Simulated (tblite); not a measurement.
**Geometry relaxation of C5H11ClSi2 (part 1 of 4)**

System: C5H11ClSi2.
Method: GFN2-xTB geometry optimisation, gas phase (tblite 0.8.0).

It belongs to a series of runs on one base structure; here: C replaced by Si.

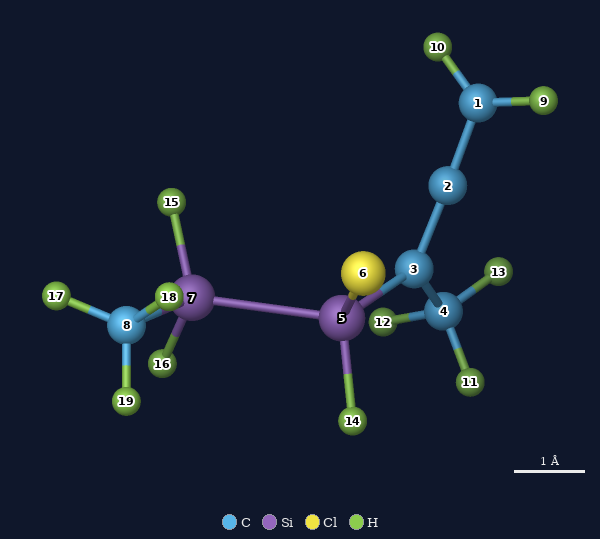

The structure as given in the input (ball-and-stick view, seen at a tilt; atoms are numbered from 1 in the order of the input). Bond lengths as drawn: Cl–Si 2.08 Å, C–C 1.29 to 1.48 Å, C–H 1.06 to 1.13 Å, C–Si 1.78 to 1.87 Å, H–Si 1.47 to 1.50 Å and Si–Si 2.24 Å.

### Results in brief

```csv
quantity,value
outcome,converged
total energy,−660.7931 eV
hardware,"1 CPU thread, shared host"
wall time,1.4 s
peak memory,0.18 GiB
```

### The input
```
{"job": {"kind": "relax", "xc": "GFN2-xTB", "basis": "xTB"}, "charge": 0, "multiplicity": 1}
C     -2.643900     2.004100    -0.031300
C     -2.045800     0.863600    -0.155500
C     -1.400700    -0.281800    -0.263600
C     -2.199600    -1.475100     0.084600
Si     0.288100    -0.230400    -0.832500
Cl     0.816700     1.370700    -2.052800
Si     1.740900    -0.270900     0.869000
C      3.410500     0.211200     0.174500
H     -3.168700     2.330100    -0.915400
H     -2.579100     2.491200     0.903500
H     -2.117100    -2.235000    -0.725300
H     -1.787300    -1.998000     0.995200
H     -3.280100    -1.255700     0.237000
H      0.626300    -1.459400    -1.618700
H      1.371600     0.672900     1.931200
H      1.845400    -1.654600     1.413300
H      4.098700     0.538100     0.967800
H      3.201600     1.025000    -0.570200
H      3.812800    -0.636800    -0.418100
```

The first line tells a small driver script what to run in tblite; the rest is the geometry in Å.

Command:
```bash
OMP_NUM_THREADS=1 python <driver script> task.json out
```

### Output
```
step      E/eV     max force
  0    -660.10194    3.600
  1    -660.38002    2.079
  2    -660.42344    3.195
  3    -660.49438    0.574
  4    -660.53713    0.613
  5    -660.61488    1.204
  6    -660.63948    0.700
  7    -660.66182    0.299
  8    -660.67922    0.480
  9    -660.69652    0.531
 10    -660.70995    0.264
 11    -660.71935    0.161
 12    -660.72494    0.227
 13    -660.72895    0.193
 14    -660.73278    0.150
 15    -660.73657    0.123
 16    -660.74010    0.193
 17    -660.74318    0.160
 18    -660.74567    0.141
 19    -660.74781    0.111
 20    -660.74993    0.151
 21    -660.75199    0.148
 22    -660.75376    0.132
 23    -660.75505    0.102
 24    -660.75593    0.080
 25    -660.75666    0.106
 26    -660.75741    0.097
 27    -660.75809    0.066
 28    -660.75866    0.053
 29    -660.75923    0.068
 30    -660.75993    0.100
 31    -660.76074    0.095
 32    -660.76147    0.057
 33    -660.76199    0.054
 34    -660.76238    0.058
 35    -660.76273    0.071
 36    -660.76304    0.057
 37    -660.76330    0.041
 38    -660.76355    0.047
 39    -660.76387    0.052
 40    -660.76430    0.063
 41    -660.76478    0.076
 42    -660.76522    0.075
 43    -660.76559    0.062
 44    -660.76593    0.052
 45    -660.76626    0.045
 46    -660.76653    0.033
 47    -660.76673    0.028
 48    -660.76692    0.039
 49    -660.76719    0.059
 50    -660.76755    0.061
 51    -660.76787    0.039
 52    -660.76811    0.030
 53    -660.76831    0.034
 54    -660.76858    0.055
 55    -660.76894    0.064
 56    -660.76928    0.046
 57    -660.76952    0.030
 58    -660.76970    0.037
 59    -660.76996    0.053
 60    -660.77041    0.082
 61    -660.77107    0.091
 62    -660.77174    0.072
 63    -660.77221    0.044
 64    -660.77251    0.043
 65    -660.77279    0.055
 66    -660.77305    0.063
 67    -660.77335    0.045
 68    -660.77364    0.039
 69    -660.77384    0.036
 70    -660.77422    0.055
 71    -660.77469    0.066
 72    -660.77522    0.061
 73    -660.77563    0.057
 74    -660.77590    0.050
 75    -660.77610    0.034
 76    -660.77629    0.030
 77    -660.77645    0.032
 78    -660.77656    0.030
 79    -660.77666    0.029
 80    -660.77678    0.026
 81    -660.77698    0.034
 82    -660.77710    0.031
 83    -660.77721    0.027
 84    -660.77733    0.027
 85    -660.77755    0.040
 86    -660.77785    0.051
 87    -660.77814    0.041
 88    -660.77828    0.021
 89    -660.77834    0.018
 90    -660.77840    0.018
 91    -660.77850    0.033
 92    -660.77866    0.042
 93    -660.77883    0.041
 94    -660.77897    0.037
 95    -660.77911    0.033
 96    -660.77929    0.051
 97    -660.77958    0.064
 98    -660.77991    0.054
 99    -660.78021    0.041
100    -660.78048    0.039
101    -660.78079    0.055
102    -660.78125    0.077
103    -660.78180    0.067
104    -660.78228    0.049
105    -660.78265    0.045
106    -660.78294    0.085
107    -660.78328    0.061
108    -660.78367    0.041
109    -660.78426    0.178
110    -660.78455    0.136
111    -660.78476    0.054
112    -660.78509    0.049
113    -660.78545    0.102
114    -660.78595    0.112
115    -660.78647    0.074
116    -660.78700    0.053
117    -660.78748    0.065
118    -660.78784    0.067
119    -660.78817    0.044
120    -660.78844    0.033
121    -660.78867    0.038
122    -660.78886    0.044
123    -660.78907    0.046
124    -660.78938    0.042
125    -660.78980    0.061
126    -660.79017    0.061
127    -660.79039    0.031
128    -660.79049    0.028
129    -660.79058    0.026
130    -660.79067    0.031
131    -660.79077    0.019
132    -660.79082    0.021
133    -660.79088    0.018
134    -660.79094    0.022
135    -660.79101    0.031
136    -660.79108    0.022
137    -660.79114    0.017
138    -660.79119    0.016
139    -660.79123    0.018
140    -660.79128    0.022
141    -660.79132    0.020
142    -660.79137    0.017
143    -660.79141    0.014
144    -660.79145    0.014
145    -660.79149    0.016
146    -660.79154    0.019
147    -660.79160    0.016
148    -660.79169    0.019
149    -660.79179    0.022
150    -660.79189    0.025
151    -660.79200    0.027
152    -660.79213    0.030
153    -660.79229    0.030
154    -660.79245    0.026
155    -660.79258    0.027
156    -660.79267    0.023
157    -660.79274    0.016
158    -660.79280    0.015
159    -660.79285    0.012
160    -660.79288    0.013
161    -660.79291    0.016
162    -660.79293    0.010
163    -660.79296    0.012
164    -660.79298    0.011
165    -660.79301    0.010
166    -660.79303    0.012
167    -660.79305    0.011
168    -660.79306    0.010
```

### Trajectory as extended XYZ (Å, eV, eV/Å), 43 of the 169 frames kept, from step=0 to step=168
```
19
Properties=species:S:1:pos:R:3:forces:R:3 step=0 energy=-660.10194
C    -2.6439    2.0041   -0.0313    0.2200  -0.9570  -0.8240
C    -2.0458    0.8636   -0.1555    0.6210  -0.5180   0.0320
C    -1.4007   -0.2818   -0.2636   -3.1830   1.5980   0.5270
C    -2.1996   -1.4751    0.0846   -0.1430  -2.1000   0.3090
Si    0.2881   -0.2304   -0.8325    2.4340  -0.4590  -1.8030
Cl    0.8167    1.3707   -2.0528   -0.4360  -0.4030   0.2350
Si    1.7409   -0.2709    0.8690    0.2890  -0.3870   1.2160
C     3.4105    0.2112    0.1745    0.1580   0.2890  -0.8860
H    -3.1687    2.3301   -0.9154   -0.2130   0.5890   0.3990
H    -2.5791    2.4912    0.9035   -0.2860   0.7780   0.3430
H    -2.1171   -2.2350   -0.7253   -0.1360   0.4430   0.3880
H    -1.7873   -1.9980    0.9952   -0.4430   0.6260  -0.6840
H    -3.2801   -1.2557    0.2370    0.8730  -0.0580  -0.0060
H     0.6263   -1.4594   -1.6187   -0.3610   0.3250  -0.1190
H     1.3716    0.6729    1.9312    0.0450  -0.0870   0.1640
H     1.8454   -1.6546    1.4133   -0.0550   0.3510   0.0520
H     4.0987    0.5381    0.9678   -0.1050  -0.1510  -0.7360
H     3.2016    1.0250   -0.5702    0.6420  -0.5100   0.8270
H     3.8128   -0.6368   -0.4181    0.0770   0.6310   0.5650
19
Properties=species:S:1:pos:R:3:forces:R:3 step=4 energy=-660.53713
C    -2.6478    2.0034   -0.0402    0.2280  -0.4980  -0.1350
C    -2.0407    0.8630   -0.1495   -0.3190   0.5180   0.0730
C    -1.4486   -0.2789   -0.2730    0.0990  -0.0570  -0.2450
C    -2.2058   -1.5274    0.0870    0.2730   0.0700  -0.1740
Si    0.3409   -0.2525   -0.8786   -0.0470  -0.2240   0.2210
Cl    0.7904    1.3526   -2.0467   -0.2430  -0.0790  -0.0430
Si    1.7562   -0.2827    0.9151   -0.1080   0.0450  -0.0050
C     3.4080    0.2139    0.1620   -0.0470  -0.0210   0.0140
H    -3.1856    2.3714   -0.8956   -0.1450   0.3590   0.1850
H    -2.5988    2.5281    0.8938   -0.1640   0.3770  -0.0600
H    -2.1228   -2.2359   -0.7257   -0.0450  -0.2410  -0.1150
H    -1.7992   -1.9809    0.9849    0.0410  -0.0340   0.0930
H    -3.2472   -1.2689    0.2420   -0.1070  -0.1320   0.0870
H     0.6067   -1.4597   -1.6452   -0.1640  -0.1690  -0.4200
H     1.3736    0.6710    1.9497    0.0230  -0.0010   0.2540
H     1.8448   -1.6458    1.4263    0.0370  -0.0960   0.2640
H     4.1017    0.5327    0.9253    0.2900   0.0610  -0.0660
H     3.2369    1.0202   -0.5426    0.2070   0.1490   0.0440
H     3.8275   -0.6142   -0.3964    0.1900  -0.0280   0.0270
19
Properties=species:S:1:pos:R:3:forces:R:3 step=8 energy=-660.67922
C    -2.6553    2.0140   -0.0424   -0.1480   0.3320   0.0540
C    -2.0565    0.8767   -0.1495    0.1830  -0.4120  -0.1660
C    -1.4635   -0.2742   -0.3219   -0.1860   0.2470   0.1090
C    -2.1854   -1.5423    0.0612   -0.1460   0.0510   0.0120
Si    0.3465   -0.3191   -0.8737   -0.1760  -0.0320  -0.0830
Cl    0.7194    1.3191   -2.0490   -0.1170  -0.1210   0.0430
Si    1.7565   -0.2833    0.9441    0.2820  -0.0010  -0.0620
C     3.4234    0.2182    0.1686    0.1260   0.0080   0.1470
H    -3.2189    2.4559   -0.8462   -0.0420  -0.0680  -0.1600
H    -2.6381    2.6072    0.8563    0.1130  -0.0370   0.1330
H    -2.1298   -2.2803   -0.7382    0.0790   0.0350   0.0840
H    -1.7870   -1.9746    0.9802    0.2000   0.0170  -0.1420
H    -3.2318   -1.3110    0.2537   -0.0570  -0.0600  -0.0710
H     0.5554   -1.4861   -1.7462   -0.1200   0.0460  -0.0660
H     1.3826    0.6626    2.0112    0.0570  -0.1320  -0.0380
H     1.8534   -1.6503    1.4932    0.0370   0.1620   0.1070
H     4.1604    0.5392    0.8960    0.0330  -0.0210   0.1490
H     3.2920    1.0462   -0.5230   -0.0420  -0.0420  -0.0280
H     3.8670   -0.6087   -0.3819   -0.0780   0.0280  -0.0220
19
Properties=species:S:1:pos:R:3:forces:R:3 step=12 energy=-660.72494
C    -2.6654    2.0384   -0.0431    0.0360  -0.0940  -0.0690
C    -2.0747    0.8905   -0.1711   -0.1340   0.1710   0.0660
C    -1.4900   -0.2611   -0.3231    0.0230  -0.0750  -0.0320
C    -2.1949   -1.5382    0.0555    0.0330  -0.0220   0.0080
Si    0.3207   -0.3515   -0.8733    0.0480   0.0410   0.0860
Cl    0.6703    1.2873   -2.0452   -0.0390   0.0280  -0.0320
Si    1.7890   -0.2835    0.9347   -0.1090  -0.0350  -0.0390
C     3.4584    0.2275    0.1862   -0.0680  -0.0290  -0.0140
H    -3.2334    2.4679   -0.8537    0.0040   0.0150  -0.0110
H    -2.6269    2.6219    0.8650    0.0610  -0.0870  -0.0340
H    -2.1162   -2.2873   -0.7290    0.0270   0.0720  -0.1080
H    -1.7434   -1.9664    0.9493    0.0050   0.0520   0.0590
H    -3.2459   -1.3388    0.2463   -0.0360  -0.0590   0.0540
H     0.5090   -1.4863   -1.7948   -0.1200   0.0130   0.0390
H     1.3993    0.6322    2.0224    0.0390  -0.0270  -0.0910
H     1.8674   -1.6229    1.5414    0.0760   0.0300   0.0320
H     4.1938    0.5392    0.9229   -0.0330  -0.0410  -0.0490
H     3.3041    1.0448   -0.5164    0.0910   0.0140   0.0930
H     3.8689   -0.6043   -0.3815    0.0950   0.0340   0.0420
19
Properties=species:S:1:pos:R:3:forces:R:3 step=16 energy=-660.74010
C    -2.6696    2.0436   -0.0547   -0.0250   0.0500   0.0140
C    -2.0911    0.8929   -0.1719    0.0530  -0.1680  -0.0790
C    -1.5022   -0.2575   -0.3253   -0.0340   0.0390   0.0530
C    -2.1953   -1.5402    0.0550    0.0070   0.0080  -0.0020
Si    0.3132   -0.3513   -0.8639   -0.1160   0.0400  -0.1080
Cl    0.6441    1.2822   -2.0501   -0.0090   0.0310  -0.0060
Si    1.7855   -0.2932    0.9234    0.0740  -0.0250   0.0130
C     3.4589    0.2223    0.1918    0.0780  -0.0020  -0.0200
H    -3.2386    2.4771   -0.8617    0.0110   0.0380   0.0150
H    -2.6096    2.6096    0.8616   -0.0200   0.0390  -0.0250
H    -2.1048   -2.2714   -0.7469    0.0050   0.0180   0.0340
H    -1.7279   -1.9531    0.9495   -0.0350  -0.0330  -0.0310
H    -3.2520   -1.3637    0.2551    0.0820  -0.0340   0.0100
H     0.4635   -1.4819   -1.7987   -0.0690   0.0000   0.0640
H     1.4117    0.6200    2.0074   -0.0370   0.0990   0.0140
H     1.8907   -1.6090    1.5656    0.0440  -0.0780   0.0050
H     4.1955    0.5286    0.9265   -0.0340  -0.0280   0.1180
H     3.3271    1.0513   -0.4965   -0.0080   0.0550  -0.0260
H     3.8910   -0.5971   -0.3739    0.0330  -0.0480  -0.0420
19
Properties=species:S:1:pos:R:3:forces:R:3 step=20 energy=-660.74993
C    -2.6728    2.0471   -0.0631   -0.0010  -0.0040  -0.0100
C    -2.1086    0.8887   -0.1854   -0.0830   0.1250   0.0140
C    -1.5131   -0.2564   -0.3184    0.0180  -0.0140  -0.0020
C    -2.1916   -1.5428    0.0553    0.0090  -0.0420   0.0200
Si    0.2931   -0.3417   -0.8703    0.1100   0.0000   0.0730
Cl    0.6223    1.2874   -2.0566    0.0000   0.0410  -0.0160
Si    1.7941   -0.3036    0.9163   -0.0150   0.0260  -0.0120
C     3.4736    0.2184    0.1916   -0.0210  -0.0090   0.0260
H    -3.2398    2.4924   -0.8641    0.0010   0.0320  -0.0050
H    -2.6008    2.6092    0.8540   -0.0220   0.0400  -0.0010
H    -2.0945   -2.2601   -0.7552    0.0050  -0.0780   0.0110
H    -1.7206   -1.9543    0.9455    0.0370  -0.0940   0.0140
H    -3.2462   -1.3874    0.2644   -0.0460   0.0280  -0.0020
H     0.4133   -1.4823   -1.7907   -0.0270  -0.0390  -0.0040
H     1.4145    0.6291    1.9937    0.0020  -0.0050  -0.0800
H     1.9180   -1.6130    1.5822    0.0070   0.0220  -0.0690
H     4.1892    0.5136    0.9534   -0.0150  -0.0310   0.0180
H     3.3452    1.0627   -0.4836    0.0360  -0.0560   0.0300
H     3.9147   -0.5977   -0.3763    0.0040   0.0570  -0.0050
19
Properties=species:S:1:pos:R:3:forces:R:3 step=24 energy=-660.75593
C    -2.6778    2.0548   -0.0689   -0.0060   0.0170  -0.0080
C    -2.1249    0.8908   -0.1922    0.0360  -0.0510   0.0400
C    -1.5183   -0.2531   -0.3112   -0.0140   0.0110   0.0240
C    -2.1880   -1.5507    0.0592    0.0070   0.0160  -0.0020
Si    0.2941   -0.3343   -0.8667   -0.0740  -0.0160  -0.0260
Cl    0.6108    1.2981   -2.0619    0.0000  -0.0430   0.0370
Si    1.7989   -0.3063    0.9095   -0.0230   0.0010  -0.0440
C     3.4802    0.2135    0.1972    0.0140   0.0000   0.0160
H    -3.2406    2.5098   -0.8677    0.0010   0.0130  -0.0140
H    -2.6017    2.6182    0.8484   -0.0180   0.0020  -0.0160
H    -2.0884   -2.2671   -0.7549   -0.0160   0.0040   0.0320
H    -1.7122   -1.9746    0.9439   -0.0010   0.0020  -0.0290
H    -3.2451   -1.3970    0.2695    0.0410  -0.0140  -0.0020
H     0.3787   -1.4879   -1.7815    0.0140   0.0310   0.0170
H     1.4144    0.6384    1.9701   -0.0070   0.0070  -0.0140
H     1.9355   -1.6134    1.5747   -0.0200   0.0140  -0.0490
H     4.1813    0.4973    0.9756    0.0380  -0.0090   0.0020
H     3.3626    1.0621   -0.4711    0.0190   0.0300   0.0220
H     3.9308   -0.5893   -0.3796    0.0090  -0.0150   0.0150
19
Properties=species:S:1:pos:R:3:forces:R:3 step=28 energy=-660.75866
C    -2.6801    2.0593   -0.0740    0.0070  -0.0130   0.0120
C    -2.1313    0.8913   -0.1857   -0.0300   0.0340   0.0010
C    -1.5240   -0.2516   -0.3031   -0.0140  -0.0170  -0.0050
C    -2.1848   -1.5530    0.0614   -0.0160  -0.0250   0.0120
Si    0.2815   -0.3342   -0.8671    0.0190   0.0100   0.0080
Cl    0.6041    1.2940   -2.0571    0.0010   0.0130  -0.0120
Si    1.7964   -0.3053    0.8956    0.0320   0.0240   0.0050
C     3.4873    0.2121    0.2031    0.0180   0.0120  -0.0120
H    -3.2396    2.5195   -0.8729    0.0230  -0.0370  -0.0130
H    -2.6062    2.6238    0.8423   -0.0120   0.0190   0.0060
H    -2.0881   -2.2707   -0.7503    0.0050   0.0140  -0.0460
H    -1.7054   -1.9844    0.9387    0.0160   0.0190   0.0390
H    -3.2400   -1.4048    0.2729   -0.0390  -0.0060   0.0360
H     0.3642   -1.4862   -1.7765    0.0110  -0.0290  -0.0320
H     1.4132    0.6428    1.9536   -0.0130   0.0030  -0.0050
H     1.9387   -1.6100    1.5595   -0.0310  -0.0200  -0.0250
H     4.1867    0.4865    0.9872    0.0030  -0.0130   0.0040
H     3.3773    1.0676   -0.4581    0.0280   0.0200   0.0180
H     3.9403   -0.5874   -0.3771   -0.0050  -0.0080   0.0090
```

Hardware: one thread of Arm Neoverse V2. The machine was shared with other jobs.
